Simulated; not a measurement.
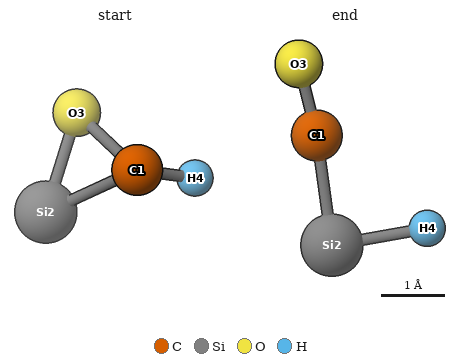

The structure of CHOSi (charge −1) before (left) and after (right) a relaxation, at one scale.

The picture is a ball-and-stick view, seen at a tilt.

The run was meant to prepare an end point of a later path (hydrogen shift) calculation, from a guessed geometry; whether the relaxed structure still is that end point isn't judged here.

Theory: UKS B3LYP/def2-SVP.

The input:
```yaml
crystal:
  periodic: [false, false, false]
  atoms:
    - { symbol: C, position_ang: [0.66486, -0.2404, -0.11857] }
    - { symbol: Si, position_ang: [-0.34844, 1.25505, 0.22668] }
    - { symbol: O, position_ang: [-0.74202, 0.01078, -0.80421] }
    - { symbol: H, position_ang: [0.42561, -1.02543, 0.6961] }
total_charge: -1
magnetization:
  spin_polarized: true
basis:
  gaussian: { orbitals: def2-SVP }
hamiltonian:
  xc: b3lyp
relax:
  f_tol: 0.02
  max_steps: 50
output:
  orbitals: {}
```

Launched with:
```bash
dft run input.yaml --threads 1 --pin off --max-ram 2048MiB --backend cpu --events-out ev --progress --plain --runs-dir out
```

**Summarise the run.**

The energy falls by 53.5 kcal/mol in 43 accepted moves (46 points after the start). The largest force component goes from 0.96 to 0.0067 eV/Å. The line search rejected the trial steps at points 12, 19, 28 of the run, counted from 0. The largest move after the best rigid fit is that of C1, 1.11 Å. Largest moves by element: C 1.11 Å, Si 1.05 Å, O 0.92 Å, H 0.81 Å. Near-neighbour distances that change, for instance: Si2–O3 1.663 → 2.968 Å, C1–H4 1.156 → 2.314 Å, Si2–H4 2.454 → 1.547 Å, C1–O3 1.585 → 1.189 Å. New bonds form: Si2–H4 (2.45 → 1.55 Å). Bonds break: C1–H4 (1.16 → 2.31 Å), Si2–O3 (1.66 → 2.97 Å). Among the angles between lasting bonds that change: Si2–C1–O3 57.5° → 173.8°.

Limits of the set-up: the basis has no diffuse functions, which an anion needs.

Run time: the B3LYP/def2-SVP relaxation behind this (4 atoms in its input) took 3.4 min of wall time on one thread of Arm Neoverse N1. The host was shared, so the time is rough. The program was a development build.
